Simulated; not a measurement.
Run report: C4H2N, single-point calculation

- system: C4H2N (1-cyano propargyl radical), multiplicity 2, SMILES C#C[CH]C#N
- method: HSE06/ANO-RCC-MB, UKS, sfX2C

The geometry comes from this level: PBE0-D4/def2-TZVP.

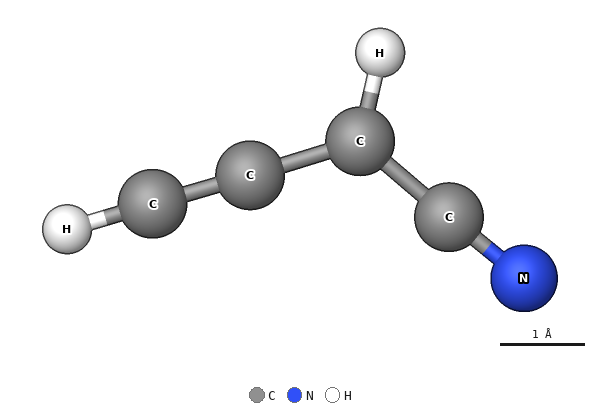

*The structure as given in the input (ball-and-stick view, seen on its broad side).*

Bond lengths as drawn: C–C 1.21 to 1.40 Å, C–H 1.06 to 1.08 Å and C–N 1.16 Å.

### The input
```yaml
crystal:
  periodic: [false, false, false]
  atoms:
    - {symbol: C, position_ang: [-0.553800, -0.439980, 1.781470]}
    - {symbol: C, position_ang: [-0.017650, -0.223020, 0.713850]}
    - {symbol: C, position_ang: [0.610250, 0.015320, -0.486960]}
    - {symbol: C, position_ang: [-0.068900, 0.523780, -1.597160]}
    - {symbol: "N", position_ang: [-0.609130, 0.944560, -2.531610]}
    - {symbol: H, position_ang: [-1.030320, -0.627980, 2.715110]}
    - {symbol: H, position_ang: [1.669550, -0.192690, -0.594690]}
basis:
  gaussian:
    orbitals: ANO-RCC-MB.json
output: {orbitals: {seedname: orbitals}}
hamiltonian:
  xc: {name: HSE06}
magnetization:
  spin_polarized: true
  initial_magnetization: 1
```

Command:
```bash
dft run in.yaml --threads 1 --pin off --max-ram 3480MiB --events-out events.jsonl --progress --plain --runs-dir runs
```

### What the program printed
```
Functional definition: HSE06
  name "HSE06"
  parameter a = 0.25
  parameter omega = 0.11/bohr
  exchange = pbe_x - a*pbe_x_sr(omega) + a*exact_x_sr(omega)
  correlation = pbe_c
388 factors; integrals over basis functions are off by at most 4.8e-5 eV
67 factors; integrals over basis functions are off by at most 1.9e-7 eV
mean field evaluation 1: about -5653.8918 eV, gradient 1.6e1 eV
mean field evaluation 2: about -5647.2032 eV, gradient 3.9e1 eV
mean field evaluation 4: about -5655.4334 eV, gradient 3.0e0 eV
mean field evaluation 8: about -5655.4712 eV, gradient 8.2e-2 eV
mean field evaluation 16: about -5655.4715 eV, gradient 2.4e-4 eV
mean field -5655.47149827 eV, -207.8347441453 hartree, gradient 1.9e-5 eV, S^2 0.784456; 0 other end points of the search recorded, 0 dependent functions left out
reference -5655.47155314 eV, -207.8347461616 hartree; 17, 16 occupied and 10, 11 virtual orbitals, 388 factors
Total energy: -5655.47155314 eV, -207.8347461616 hartree
Relativity: scalar
```

### Summary

- outcome: converged
- total energy: −207.834746 hartree
- basis functions: 27
- ⟨S²⟩: 0.784
- SCF solution under orbital rotations: stable
- HOMO (either spin): −8.46 eV
- LUMO (either spin): −5.43 eV
- hardware: 1 thread of Arm Neoverse V2, 24 GiB of memory available, shared host
- wall time: 3.6 s
- peak memory: 0.11 GiB
